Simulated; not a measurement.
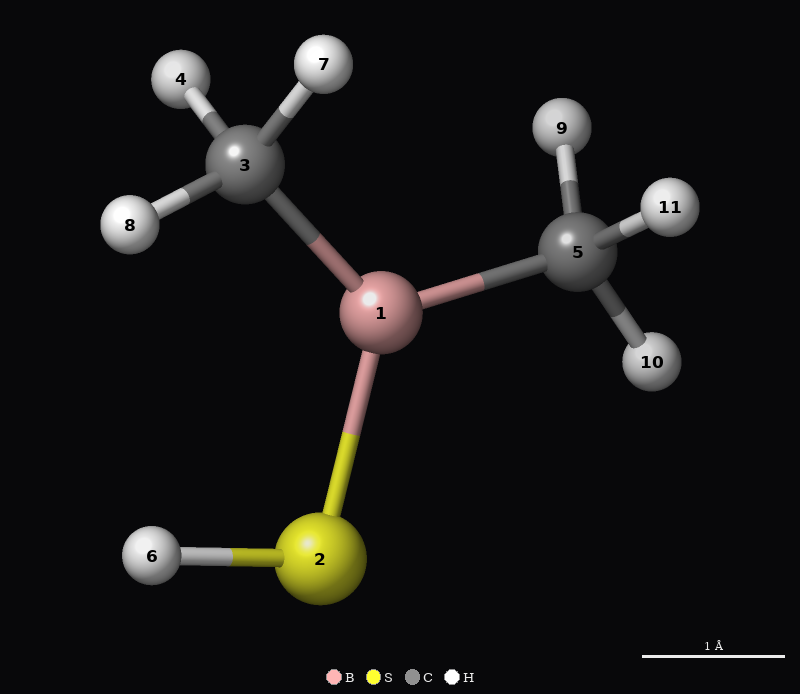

The atoms are numbered. The computed structure is the end point of a PBE0-D4/def2-TZVP optimisation.

What is the geometry at C3?

C3 has 4 neighbours (B1 at 1.57, H4 at 1.10, H7 at 1.09, H8 at 1.09 Å); the arrangement is tetrahedral.

What is the geometry at C5?

C5 has 4 neighbours (B1 at 1.57, H9 at 1.10, H10 at 1.09, H11 at 1.10 Å); the arrangement is tetrahedral.

What is the geometry at B1?

B1 has 3 neighbours (S2 at 1.80, C3 at 1.57, C5 at 1.57 Å); the arrangement is trigonal planar.

How are the neighbours of atom 2 arranged?

S2 has 2 neighbours (B1 at 1.80, H6 at 1.34 Å); the arrangement is bent.

The PBE0-D4/def2-TZVP run behind this (11 atoms in its input) took 52 s on 4 threads of Arm Neoverse V1. The host was shared with other jobs. The program was a development build.
